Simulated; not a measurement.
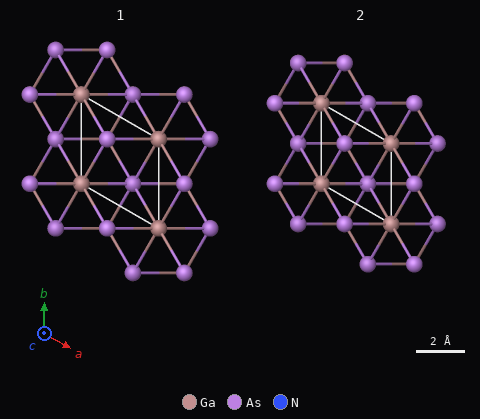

Two geometries of crystalline Ga₃As₂N (a generated structure, set up in P-3m1) (coarse preliminary run), drawn at one scale. One is the start of a relaxation, the other its converged end. Style: ball-and-stick. Shown: the cell of the calculation, along the c axis.

Computed with an electronic-structure code, DFT PBE, scalar-relativistic, plane waves, PAW. Set-up: plane-wave cutoff 420 eV; k-point mesh 6 × 6 × 2; occupations gaussian; smearing width 0.1 eV; no spin polarisation; cell and atoms relaxed; force threshold 0.04 eV/Å; at most 70 steps.

Question: Which one is relaxed?

Answer: Structure 2 is the relaxed one. The largest moves relative to the cell, 0.44 Å, are those of Ga atoms. Largest moves by element: Ga 0.44 Å, As 0.12 Å. N stays in place. The drawn cell changes as follows: a = b 3.770 → 3.402 Å (−9.8 %), c 9.235 → 9.693 Å (+5.0 %); the volume changes by −14.5 %. Some distances before and after: Ga–N 2.666 → 2.288 Å, As–Ga 2.666 → 2.762 Å, As–Ga 2.666 → 2.618 Å. Among the angles between lasting bonds that change: As–Ga–As 90.0° → 76.0°, Ga–As–Ga 90.0° → 76.0°, Ga–As–Ga 90.0° → 101.4°. The space group stays P-3m1 (No. 164). Over 6 accepted moves (8 points after the start) the energy falls by 291 meV per atom. Largest force component: 2 eV/Å at the start, 0.0033 eV/Å at the end. Pressure: −7.25 GPa at the start and −0.04 GPa at the end. The line search rejected the trial step at point 4 of the run, counted from 0. The SCF was repeated once at an unchanged geometry on a basis and grid sized afresh for the cell, which shifted the energy by 0.8 meV per atom at most.

The PBE cell relaxation behind this (6 atoms in its input) needed 50 s of wall time on one thread of Arm Neoverse V2, with a peak memory of 0.41 GiB. The command was `dft run input.yaml --threads 1 --pin off --max-ram 2560MiB --backend cpu --events-out ev --progress --plain --runs-dir out`. The host was shared, so the time is rough. The program was a development build.
